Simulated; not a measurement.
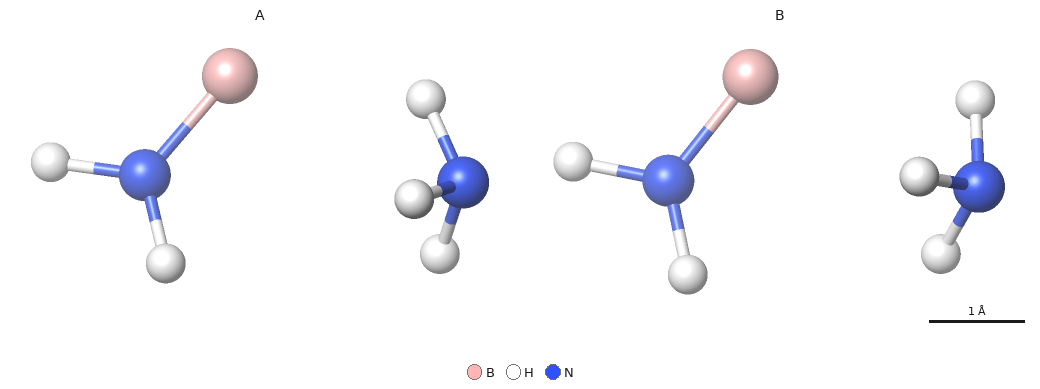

Two geometries of BN2H5, drawn at one scale. One is the start of a relaxation, the other its converged end. The picture is a ball-and-stick view, seen at a tilt.

Method: RKS PBE-D4/def2-SVP. (no spin polarisation; force threshold 0.03 eV/Å; at most 50 steps)

Q: Which one is relaxed?

A: Structure A is the relaxed one. The run prepares an end point of a later path (reaction) calculation, from a guessed geometry. An H atom moves most after the best rigid fit: 0.32 Å. By element the largest moves are H 0.32 Å, B 0.18 Å, N 0.07 Å. Among the contacts that change: B–N 1.394 → 1.390 Å. Bond angles that change, for instance: B–N–H 129.3° → 126.5°, B–N–H 116.7° → 119.2°. The energy falls by 3.39 kJ/mol in 5 accepted moves (6 points after the start). Largest force component: 0.5 eV/Å at the start, 0.0039 eV/Å at the end. The line search rejected the trial step at point 1 of the run. The run took 6.1 s on 2 threads of Arm Neoverse V1, on a shared host, peak memory 0.11 GiB.

Limits of the set-up: the start holds two separate molecules, 2.4 Å apart at their closest, whose relative position is a soft coordinate.
